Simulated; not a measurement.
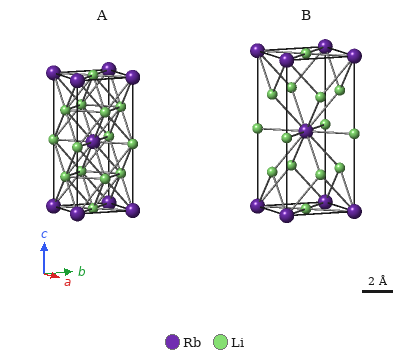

Two geometries of a crystal of RbLi₃ (built on the TiAl3 (D0_22)_139 type) (coarse preliminary run), drawn at one scale. One is the start of a relaxation, the other its converged end. Style: ball-and-stick. Shown: the conventional cell (2 times the calculation's cell), slightly off an axis. Lengths and directions refer to the drawn axes.

Level of theory: DFT PBE, scalar-relativistic, plane waves, PAW. Set-up: plane-wave cutoff 420 eV; k-point mesh 6 × 6 × 6; occupations gaussian; smearing width 0.1 eV; no spin polarisation; cell and atoms relaxed; force threshold 0.04 eV/Å; at most 70 steps.

> Which geometry has the lower energy?

Structure B is the relaxed one. Case: TiAl3 (D0_22) type (I4/mmm, No. 139). The atoms keep their places relative to the cell (all moves are under 0.005 Å). Cell: a = b 4.113 → 5.031 Å (+22.3 %), c 9.188 → 10.715 Å (+16.6 %). Volume +74.5 %. Some distances before and after: Li–Rb 2.908 → 3.558 Å, Li–Li 2.908 → 3.558 Å, Li–Li 3.083 → 3.675 Å, Li–Rb 3.083 → 3.675 Å. Bond angles that change, for instance: Rb–Li–Rb 83.7° → 86.4°. The space group stays I4/mmm (No. 139). The energy falls by 345 meV per atom in 5 accepted moves (6 points after the start). All forces vanish by symmetry, so only the cell relaxes. Pressure: 10.51 GPa at the start and 0.27 GPa at the end. At 1 point the geometry stayed and the basis and grid were re-selected for the new cell (energy shift of 4.9 meV per atom at most each time). The run took 19 s on 1 thread of Arm Neoverse V1 (shared host), peak memory 0.4 GiB.
